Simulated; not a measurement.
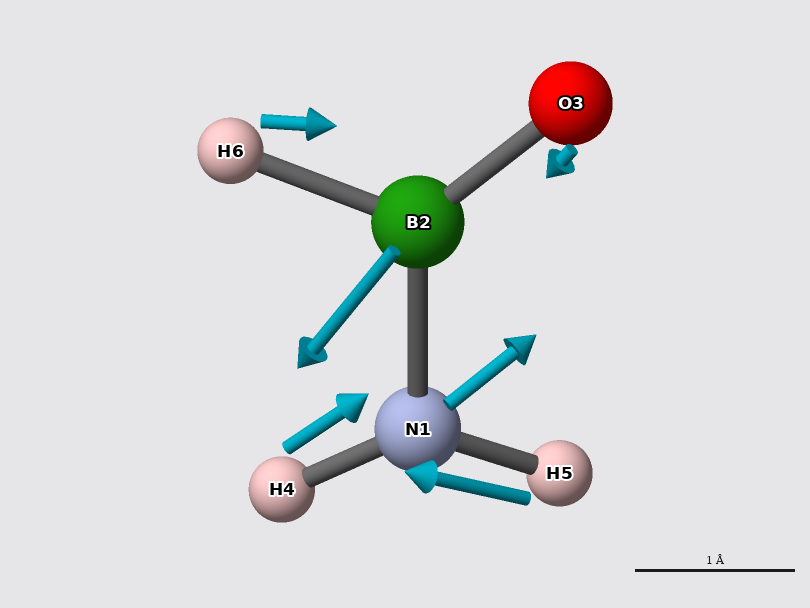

Arrows show the forces on the atoms, 0.4 Å of arrow for 1 eV/Å; forces under a tenth of the largest aren't drawn. Charge 0, doublet. Level of theory: ωB97M-V/def2-TZVPP.

Question: On which atom is the force largest, and how large is it?

Answer: On B2: 2.77 eV/Å.

List the force components in the frame of the picture (x right, y up, z towards the viewer), in eV/Å.

```tsv
atom	Fx	Fy	Fz
N1	1.41	1.12	−0.41
B2	−1.54	−1.87	−1.35
O3	−0.41	−0.46	−0.34
H4	1.29	0.86	0.72
H5	−1.95	0.43	1.14
H6	1.20	−0.08	0.24
```

The wB97M-V/def2-TZVPP run behind this (6 atoms in its input) took 9.5 s of wall time on 4 threads (processor not recorded). The program was a development build.
